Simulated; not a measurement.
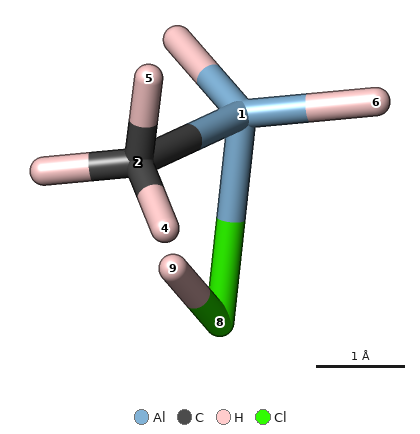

**Figure 1.** The input geometry (stick view, seen at a tilt; atoms are numbered from 1 in the order of the input). Sticks mark near contacts.

# Run report: CH₆AlCl, molecular dynamics (part 1 of 4)

The run: molecular dynamics of CH₆AlCl. Method and program: RKS PBE0/def2-SVP.

It belongs to a series of runs on one base structure; here: dynamics from the highest image of the converged band. Figures and captions count atoms from 1; the log counts them from 0 in places.

### Input file
```yaml
crystal:
  periodic: [false, false, false]
  atoms:
    - { symbol: Al, position_ang: [-0.043248, -0.19917, 0.203169] }
    - { symbol: C, position_ang: [-0.024032, 0.001402, 2.23028] }
    - { symbol: H, position_ang: [-0.984974, -0.070472, 2.763602] }
    - { symbol: H, position_ang: [0.768832, -0.435954, 2.859819] }
    - { symbol: H, position_ang: [0.221146, 1.082985, 2.200275] }
    - { symbol: H, position_ang: [1.380699, -0.058026, -0.4791] }
    - { symbol: H, position_ang: [-1.415449, 0.220598, -0.469978] }
    - { symbol: Cl, position_ang: [-0.263338, -2.643764, 0.710277] }
    - { symbol: H, position_ang: [-0.141936, -1.5859, 1.625956] }
basis:
  gaussian: { orbitals: def2-SVP }
hamiltonian:
  xc: pbe0
md:
  timestep: 0.5
  n_steps: 200
  ensemble: nve
  temperature: 100.0
  initial_velocities: maxwell_boltzmann
  seed: 8838
```

Machine: 1 thread of Arm Neoverse V2, 24 GiB of memory available, shared host.

Run as:
```bash
dft run input.yaml --threads 1 --pin off --max-ram 2048MiB --backend cpu --events-out ev --progress --plain --runs-dir out
```

### Output
```
Engine: dft, aarch64-unknown-linux-gnu
Functional definition: PBE0
  parameter a = 0.25
  parameter kappa = 0.804
  parameter beta = 0.06672455060314922
  exchange = (1 - a)*pbe_x(kappa = kappa, mu = beta*pi^2/3) + a*exact_x
  correlation = pbe_c(beta = beta)
837 factors; integrals over basis functions are off by at most 3.8e-4 eV
mean field evaluation 1: about -20234.3021 eV, gradient 4.1e1 eV
mean field evaluation 2: about -20232.2688 eV, gradient 4.7e1 eV
mean field evaluation 4: about -20238.5599 eV, gradient 1.5e0 eV
mean field evaluation 8: about -20238.5757 eV, gradient 8.1e-3 eV
mean field -20238.57573915 eV, -743.7539402143 hartree, gradient 8.7e-6 eV, S^2 0.000000; 0 other end points of the search recorded, 0 dependent functions left out
the calculation of the forces begins
reference -20238.57576716 eV, -743.7539412436 hartree; 21, 21 occupied and 59, 59 virtual orbitals, 837 factors
md step     0: t =     0.00 fs  T =   100.0 K  F+E_penalty+E_count = -20238.57573915 eV  E_kin = 0.090482 eV  conserved = -20238.48525715 eV  (24 SCF iters)
these checks for a lower state are left out or cut short: starts, cluster_reference, orbital_swaps, neighbouring_geometries, increment
837 factors; integrals over basis functions are off by at most 3.8e-4 eV
mean field evaluation 16: about -20238.5733 eV, gradient 4.8e-1 eV
mean field -20238.57397077 eV, -743.7538752277 hartree, gradient 1.7e-5 eV, S^2 0.000000; 0 other end points of the search recorded, 0 dependent functions left out
the calculation of the forces begins
reference -20238.57399879 eV, -743.7538762573 hartree; 21, 21 occupied and 59, 59 virtual orbitals, 837 factors
md step     1: t =     0.50 fs  T =    98.1 K  F+E_penalty+E_count = -20238.57397077 eV  E_kin = 0.088746 eV  conserved = -20238.48522438 eV  (23 SCF iters)
[... from here on the SCF iterations and repeated set-up lines of each step are left out, up to the last step ...]
md step     2: t =     1.00 fs  T =    92.7 K  F+E_penalty+E_count = -20238.56906523 eV  E_kin = 0.083916 eV  conserved = -20238.48514882 eV  (22 SCF iters)
md step     3: t =     1.50 fs  T =    85.3 K  F+E_penalty+E_count = -20238.56219358 eV  E_kin = 0.077140 eV  conserved = -20238.48505372 eV  (22 SCF iters)
md step     4: t =     2.00 fs  T =    77.2 K  F+E_penalty+E_count = -20238.55484788 eV  E_kin = 0.069885 eV  conserved = -20238.48496323 eV  (23 SCF iters)
md step     5: t =     2.50 fs  T =    70.2 K  F+E_penalty+E_count = -20238.54845756 eV  E_kin = 0.063560 eV  conserved = -20238.48489712 eV  (23 SCF iters)
md step     6: t =     3.00 fs  T =    65.4 K  F+E_penalty+E_count = -20238.54407076 eV  E_kin = 0.059203 eV  conserved = -20238.48486805 eV  (23 SCF iters)
md step     7: t =     3.50 fs  T =    63.3 K  F+E_penalty+E_count = -20238.54214964 eV  E_kin = 0.057269 eV  conserved = -20238.48488027 eV  (22 SCF iters)
md step     8: t =     4.00 fs  T =    63.6 K  F+E_penalty+E_count = -20238.54250292 eV  E_kin = 0.057574 eV  conserved = -20238.48492898 eV  (22 SCF iters)
md step     9: t =     4.50 fs  T =    65.6 K  F+E_penalty+E_count = -20238.54436272 eV  E_kin = 0.059362 eV  conserved = -20238.48500112 eV  (23 SCF iters)
md step    10: t =     5.00 fs  T =    68.0 K  F+E_penalty+E_count = -20238.54659763 eV  E_kin = 0.061521 eV  conserved = -20238.48507671 eV  (23 SCF iters)
md step    11: t =     5.50 fs  T =    69.5 K  F+E_penalty+E_count = -20238.54803474 eV  E_kin = 0.062903 eV  conserved = -20238.48513224 eV  (23 SCF iters)
md step    12: t =     6.00 fs  T =    69.3 K  F+E_penalty+E_count = -20238.54782985 eV  E_kin = 0.062683 eV  conserved = -20238.48514713 eV  (23 SCF iters)
md step    13: t =     6.50 fs  T =    67.1 K  F+E_penalty+E_count = -20238.54578277 eV  E_kin = 0.060671 eV  conserved = -20238.48511220 eV  (23 SCF iters)
md step    14: t =     7.00 fs  T =    63.5 K  F+E_penalty+E_count = -20238.54246911 eV  E_kin = 0.057433 eV  conserved = -20238.48503652 eV  (23 SCF iters)
md step    15: t =     7.50 fs  T =    59.8 K  F+E_penalty+E_count = -20238.53908568 eV  E_kin = 0.054137 eV  conserved = -20238.48494841 eV  (23 SCF iters)
md step    16: t =     8.00 fs  T =    57.6 K  F+E_penalty+E_count = -20238.53700712 eV  E_kin = 0.052121 eV  conserved = -20238.48488564 eV  (22 SCF iters)
md step    17: t =     8.50 fs  T =    57.8 K  F+E_penalty+E_count = -20238.53720572 eV  E_kin = 0.052328 eV  conserved = -20238.48487802 eV  (22 SCF iters)
md step    18: t =     9.00 fs  T =    60.6 K  F+E_penalty+E_count = -20238.53979796 eV  E_kin = 0.054866 eV  conserved = -20238.48493168 eV  (22 SCF iters)
md step    19: t =     9.50 fs  T =    65.1 K  F+E_penalty+E_count = -20238.54395246 eV  E_kin = 0.058927 eV  conserved = -20238.48502519 eV  (22 SCF iters)
md step    20: t =    10.00 fs  T =    69.7 K  F+E_penalty+E_count = -20238.54821414 eV  E_kin = 0.063093 eV  conserved = -20238.48512107 eV  (23 SCF iters)
md step    21: t =    10.50 fs  T =    72.8 K  F+E_penalty+E_count = -20238.55107789 eV  E_kin = 0.065894 eV  conserved = -20238.48518368 eV  (26 SCF iters)
md step    22: t =    11.00 fs  T =    73.3 K  F+E_penalty+E_count = -20238.55153986 eV  E_kin = 0.066346 eV  conserved = -20238.48519373 eV  (23 SCF iters)
md step    23: t =    11.50 fs  T =    71.0 K  F+E_penalty+E_count = -20238.54940667 eV  E_kin = 0.064254 eV  conserved = -20238.48515238 eV  (23 SCF iters)
md step    24: t =    12.00 fs  T =    66.6 K  F+E_penalty+E_count = -20238.54529313 eV  E_kin = 0.060217 eV  conserved = -20238.48507619 eV  (22 SCF iters)
md step    25: t =    12.50 fs  T =    61.2 K  F+E_penalty+E_count = -20238.54037402 eV  E_kin = 0.055385 eV  conserved = -20238.48498900 eV  (22 SCF iters)
md step    26: t =    13.00 fs  T =    56.5 K  F+E_penalty+E_count = -20238.53601517 eV  E_kin = 0.051102 eV  conserved = -20238.48491355 eV  (22 SCF iters)
md step    27: t =    13.50 fs  T =    53.6 K  F+E_penalty+E_count = -20238.53340664 eV  E_kin = 0.048539 eV  conserved = -20238.48486768 eV  (22 SCF iters)
md step    28: t =    14.00 fs  T =    53.5 K  F+E_penalty+E_count = -20238.53327603 eV  E_kin = 0.048415 eV  conserved = -20238.48486102 eV  (23 SCF iters)
md step    29: t =    14.50 fs  T =    56.2 K  F+E_penalty+E_count = -20238.53572817 eV  E_kin = 0.050833 eV  conserved = -20238.48489516 eV  (23 SCF iters)
md step    30: t =    15.00 fs  T =    61.1 K  F+E_penalty+E_count = -20238.54022246 eV  E_kin = 0.055260 eV  conserved = -20238.48496260 eV  (23 SCF iters)
md step    31: t =    15.50 fs  T =    67.0 K  F+E_penalty+E_count = -20238.54569209 eV  E_kin = 0.060644 eV  conserved = -20238.48504815 eV  (24 SCF iters)
md step    32: t =    16.00 fs  T =    72.6 K  F+E_penalty+E_count = -20238.55078926 eV  E_kin = 0.065659 eV  conserved = -20238.48513061 eV  (24 SCF iters)
md step    33: t =    16.50 fs  T =    76.3 K  F+E_penalty+E_count = -20238.55422579 eV  E_kin = 0.069040 eV  conserved = -20238.48518564 eV  (23 SCF iters)
md step    34: t =    17.00 fs  T =    77.3 K  F+E_penalty+E_count = -20238.55515063 eV  E_kin = 0.069957 eV  conserved = -20238.48519365 eV  (23 SCF iters)
md step    35: t =    17.50 fs  T =    75.5 K  F+E_penalty+E_count = -20238.55345977 eV  E_kin = 0.068314 eV  conserved = -20238.48514546 eV  (23 SCF iters)
md step    36: t =    18.00 fs  T =    71.7 K  F+E_penalty+E_count = -20238.54992491 eV  E_kin = 0.064875 eV  conserved = -20238.48505015 eV  (23 SCF iters)
md step    37: t =    18.50 fs  T =    67.5 K  F+E_penalty+E_count = -20238.54603831 eV  E_kin = 0.061102 eV  conserved = -20238.48493583 eV  (23 SCF iters)
md step    38: t =    19.00 fs  T =    64.9 K  F+E_penalty+E_count = -20238.54357094 eV  E_kin = 0.058730 eV  conserved = -20238.48484094 eV  (23 SCF iters)
md step    39: t =    19.50 fs  T =    65.4 K  F+E_penalty+E_count = -20238.54398174 eV  E_kin = 0.059184 eV  conserved = -20238.48479754 eV  (23 SCF iters)
md step    40: t =    20.00 fs  T =    69.8 K  F+E_penalty+E_count = -20238.54792718 eV  E_kin = 0.063111 eV  conserved = -20238.48481580 eV  (23 SCF iters)
md step    41: t =    20.50 fs  T =    77.6 K  F+E_penalty+E_count = -20238.55510448 eV  E_kin = 0.070225 eV  conserved = -20238.48487967 eV  (23 SCF iters)
md step    42: t =    21.00 fs  T =    87.9 K  F+E_penalty+E_count = -20238.56450049 eV  E_kin = 0.079546 eV  conserved = -20238.48495483 eV  (28 SCF iters)
md step    43: t =    21.50 fs  T =    99.4 K  F+E_penalty+E_count = -20238.57491728 eV  E_kin = 0.089912 eV  conserved = -20238.48500557 eV  (28 SCF iters)
md step    44: t =    22.00 fs  T =   111.1 K  F+E_penalty+E_count = -20238.58552559 eV  E_kin = 0.100517 eV  conserved = -20238.48500891 eV  (25 SCF iters)
md step    45: t =    22.50 fs  T =   123.0 K  F+E_penalty+E_count = -20238.59623115 eV  E_kin = 0.111271 eV  conserved = -20238.48495981 eV  (28 SCF iters)
md step    46: t =    23.00 fs  T =   135.8 K  F+E_penalty+E_count = -20238.60776750 eV  E_kin = 0.122900 eV  conserved = -20238.48486799 eV  (28 SCF iters)
md step    47: t =    23.50 fs  T =   151.2 K  F+E_penalty+E_count = -20238.62155583 eV  E_kin = 0.136805 eV  conserved = -20238.48475116 eV  (28 SCF iters)
md step    48: t =    24.00 fs  T =   171.1 K  F+E_penalty+E_count = -20238.63943446 eV  E_kin = 0.154806 eV  conserved = -20238.48462813 eV  (27 SCF iters)
md step    49: t =    24.50 fs  T =   197.7 K  F+E_penalty+E_count = -20238.66336175 eV  E_kin = 0.178846 eV  conserved = -20238.48451540 eV  (27 SCF iters)
md step    50: t =    25.00 fs  T =   232.9 K  F+E_penalty+E_count = -20238.69515703 eV  E_kin = 0.210731 eV  conserved = -20238.48442591 eV  (28 SCF iters)
md step    51: t =    25.50 fs  T =   278.4 K  F+E_penalty+E_count = -20238.73630187 eV  E_kin = 0.251931 eV  conserved = -20238.48437130 eV  (28 SCF iters)
md step    52: t =    26.00 fs  T =   335.3 K  F+E_penalty+E_count = -20238.78777888 eV  E_kin = 0.303413 eV  conserved = -20238.48436592 eV  (28 SCF iters)
md step    53: t =    26.50 fs  T =   403.9 K  F+E_penalty+E_count = -20238.84988673 eV  E_kin = 0.365452 eV  conserved = -20238.48443501 eV  (28 SCF iters)
md step    54: t =    27.00 fs  T =   483.3 K  F+E_penalty+E_count = -20238.92191765 eV  E_kin = 0.437292 eV  conserved = -20238.48462593 eV  (28 SCF iters)
md step    55: t =    27.50 fs  T =   570.9 K  F+E_penalty+E_count = -20239.00153987 eV  E_kin = 0.516519 eV  conserved = -20238.48502044 eV  (28 SCF iters)
md step    56: t =    28.00 fs  T =   660.9 K  F+E_penalty+E_count = -20239.08372980 eV  E_kin = 0.597994 eV  conserved = -20238.48573533 eV  (28 SCF iters)
md step    57: t =    28.50 fs  T =   743.2 K  F+E_penalty+E_count = -20239.15929981 eV  E_kin = 0.672420 eV  conserved = -20238.48687958 eV  (28 SCF iters)
md step    58: t =    29.00 fs  T =   801.6 K  F+E_penalty+E_count = -20239.21374703 eV  E_kin = 0.725336 eV  conserved = -20238.48841072 eV  (27 SCF iters)
md step    59: t =    29.50 fs  T =   816.4 K  F+E_penalty+E_count = -20239.22857004 eV  E_kin = 0.738693 eV  conserved = -20238.48987655 eV  (27 SCF iters)
md step    60: t =    30.00 fs  T =   772.0 K  F+E_penalty+E_count = -20239.18870035 eV  E_kin = 0.698501 eV  conserved = -20238.49019906 eV  (27 SCF iters)
md step    61: t =    30.50 fs  T =   674.2 K  F+E_penalty+E_count = -20239.09819725 eV  E_kin = 0.610057 eV  conserved = -20238.48814011 eV  (28 SCF iters)
md step    62: t =    31.00 fs  T =   566.0 K  F+E_penalty+E_count = -20238.99605490 eV  E_kin = 0.512100 eV  conserved = -20238.48395524 eV  (27 SCF iters)
md step    63: t =    31.50 fs  T =   517.3 K  F+E_penalty+E_count = -20238.94870601 eV  E_kin = 0.468019 eV  conserved = -20238.48068693 eV  (24 SCF iters)
md step    64: t =    32.00 fs  T =   578.4 K  F+E_penalty+E_count = -20239.00501782 eV  E_kin = 0.523388 eV  conserved = -20238.48163002 eV  (28 SCF iters)
md step    65: t =    32.50 fs  T =   734.9 K  F+E_penalty+E_count = -20239.15097846 eV  E_kin = 0.664968 eV  conserved = -20238.48601025 eV  (28 SCF iters)
md step    66: t =    33.00 fs  T =   917.8 K  F+E_penalty+E_count = -20239.32042093 eV  E_kin = 0.830404 eV  conserved = -20238.49001720 eV  (28 SCF iters)
md step    67: t =    33.50 fs  T =  1057.9 K  F+E_penalty+E_count = -20239.44853999 eV  E_kin = 0.957166 eV  conserved = -20238.49137385 eV  (28 SCF iters)
md step    68: t =    34.00 fs  T =  1123.8 K  F+E_penalty+E_count = -20239.50734672 eV  E_kin = 1.016843 eV  conserved = -20238.49050400 eV  (27 SCF iters)
md step    69: t =    34.50 fs  T =  1121.1 K  F+E_penalty+E_count = -20239.50313739 eV  E_kin = 1.014384 eV  conserved = -20238.48875312 eV  (26 SCF iters)
md step    70: t =    35.00 fs  T =  1073.2 K  F+E_penalty+E_count = -20239.45809221 eV  E_kin = 0.971029 eV  conserved = -20238.48706361 eV  (27 SCF iters)
md step    71: t =    35.50 fs  T =  1005.8 K  F+E_penalty+E_count = -20239.39581375 eV  E_kin = 0.910027 eV  conserved = -20238.48578678 eV  (27 SCF iters)
md step    72: t =    36.00 fs  T =   939.6 K  F+E_penalty+E_count = -20239.33508597 eV  E_kin = 0.850148 eV  conserved = -20238.48493787 eV  (28 SCF iters)
md step    73: t =    36.50 fs  T =   889.1 K  F+E_penalty+E_count = -20239.28886398 eV  E_kin = 0.804445 eV  conserved = -20238.48441942 eV  (28 SCF iters)
md step    74: t =    37.00 fs  T =   863.3 K  F+E_penalty+E_count = -20239.26527794 eV  E_kin = 0.781147 eV  conserved = -20238.48413061 eV  (28 SCF iters)
md step    75: t =    37.50 fs  T =   867.5 K  F+E_penalty+E_count = -20239.26892931 eV  E_kin = 0.784928 eV  conserved = -20238.48400139 eV  (28 SCF iters)
md step    76: t =    38.00 fs  T =   903.9 K  F+E_penalty+E_count = -20239.30186105 eV  E_kin = 0.817864 eV  conserved = -20238.48399657 eV  (28 SCF iters)
md step    77: t =    38.50 fs  T =   972.5 K  F+E_penalty+E_count = -20239.36407284 eV  E_kin = 0.879958 eV  conserved = -20238.48411493 eV  (28 SCF iters)
md step    78: t =    39.00 fs  T =  1071.1 K  F+E_penalty+E_count = -20239.45356856 eV  E_kin = 0.969177 eV  conserved = -20238.48439107 eV  (28 SCF iters)
md step    79: t =    39.50 fs  T =  1194.7 K  F+E_penalty+E_count = -20239.56589237 eV  E_kin = 1.080990 eV  conserved = -20238.48490277 eV  (28 SCF iters)
md step    80: t =    40.00 fs  T =  1334.3 K  F+E_penalty+E_count = -20239.69306895 eV  E_kin = 1.207298 eV  conserved = -20238.48577114 eV  (28 SCF iters)
md step    81: t =    40.50 fs  T =  1475.3 K  F+E_penalty+E_count = -20239.82199361 eV  E_kin = 1.334867 eV  conserved = -20238.48712660 eV  (24 SCF iters)
md step    82: t =    41.00 fs  T =  1595.8 K  F+E_penalty+E_count = -20239.93288044 eV  E_kin = 1.443893 eV  conserved = -20238.48898723 eV  (27 SCF iters)
md step    83: t =    41.50 fs  T =  1667.4 K  F+E_penalty+E_count = -20239.99970039 eV  E_kin = 1.508704 eV  conserved = -20238.49099622 eV  (27 SCF iters)
md step    84: t =    42.00 fs  T =  1662.6 K  F+E_penalty+E_count = -20239.99647801 eV  E_kin = 1.504385 eV  conserved = -20238.49209292 eV  (27 SCF iters)
md step    85: t =    42.50 fs  T =  1572.5 K  F+E_penalty+E_count = -20239.91349873 eV  E_kin = 1.422818 eV  conserved = -20238.49068093 eV  (27 SCF iters)
md step    86: t =    43.00 fs  T =  1429.1 K  F+E_penalty+E_count = -20239.77924769 eV  E_kin = 1.293061 eV  conserved = -20238.48618619 eV  (27 SCF iters)
md step    87: t =    43.50 fs  T =  1308.0 K  F+E_penalty+E_count = -20239.66476925 eV  E_kin = 1.183498 eV  conserved = -20238.48127131 eV  (27 SCF iters)
md step    88: t =    44.00 fs  T =  1284.7 K  F+E_penalty+E_count = -20239.64283788 eV  E_kin = 1.162389 eV  conserved = -20238.48044932 eV  (27 SCF iters)
md step    89: t =    44.50 fs  T =  1371.5 K  F+E_penalty+E_count = -20239.72541813 eV  E_kin = 1.240945 eV  conserved = -20238.48447337 eV  (28 SCF iters)
md step    90: t =    45.00 fs  T =  1507.5 K  F+E_penalty+E_count = -20239.85331777 eV  E_kin = 1.364015 eV  conserved = -20238.48930238 eV  (28 SCF iters)
md step    91: t =    45.50 fs  T =  1613.6 K  F+E_penalty+E_count = -20239.95149086 eV  E_kin = 1.460014 eV  conserved = -20238.49147658 eV  (28 SCF iters)
md step    92: t =    46.00 fs  T =  1646.2 K  F+E_penalty+E_count = -20239.98041941 eV  E_kin = 1.489547 eV  conserved = -20238.49087195 eV  (28 SCF iters)
md step    93: t =    46.50 fs  T =  1606.3 K  F+E_penalty+E_count = -20239.94233345 eV  E_kin = 1.453373 eV  conserved = -20238.48896065 eV  (28 SCF iters)
md step    94: t =    47.00 fs  T =  1519.5 K  F+E_penalty+E_count = -20239.86180513 eV  E_kin = 1.374849 eV  conserved = -20238.48695586 eV  (28 SCF iters)
md step    95: t =    47.50 fs  T =  1417.0 K  F+E_penalty+E_count = -20239.76746800 eV  E_kin = 1.282089 eV  conserved = -20238.48537883 eV  (27 SCF iters)
md step    96: t =    48.00 fs  T =  1324.9 K  F+E_penalty+E_count = -20239.68307425 eV  E_kin = 1.198759 eV  conserved = -20238.48431570 eV  (28 SCF iters)
md step    97: t =    48.50 fs  T =  1261.6 K  F+E_penalty+E_count = -20239.62524190 eV  E_kin = 1.141548 eV  conserved = -20238.48369425 eV  (28 SCF iters)
md step    98: t =    49.00 fs  T =  1238.4 K  F+E_penalty+E_count = -20239.60396756 eV  E_kin = 1.120538 eV  conserved = -20238.48343004 eV  (27 SCF iters)
md step    99: t =    49.50 fs  T =  1260.1 K  F+E_penalty+E_count = -20239.62360667 eV  E_kin = 1.140123 eV  conserved = -20238.48348326 eV  (24 SCF iters)
md step   100: t =    50.00 fs  T =  1325.7 K  F+E_penalty+E_count = -20239.68337028 eV  E_kin = 1.199500 eV  conserved = -20238.48387009 eV  (26 SCF iters)
md step   101: t =    50.50 fs  T =  1428.4 K  F+E_penalty+E_count = -20239.77708717 eV  E_kin = 1.292427 eV  conserved = -20238.48466001 eV  (28 SCF iters)
md step   102: t =    51.00 fs  T =  1554.3 K  F+E_penalty+E_count = -20239.89229878 eV  E_kin = 1.406348 eV  conserved = -20238.48595111 eV  (28 SCF iters)
md step   103: t =    51.50 fs  T =  1681.4 K  F+E_penalty+E_count = -20240.00913105 eV  E_kin = 1.521334 eV  conserved = -20238.48779701 eV  (28 SCF iters)
md step   104: t =    52.00 fs  T =  1779.5 K  F+E_penalty+E_count = -20240.10018645 eV  E_kin = 1.610158 eV  conserved = -20238.49002841 eV  (27 SCF iters)
md step   105: t =    52.50 fs  T =  1815.0 K  F+E_penalty+E_count = -20240.13421214 eV  E_kin = 1.642264 eV  conserved = -20238.49194841 eV  (26 SCF iters)
```

Timing: the PBE0/def2-SVP dynamics run behind this (9 atoms in its input) took 7.3 min on one thread of Arm Neoverse V2. The machine was shared with other jobs. The program was a development build.
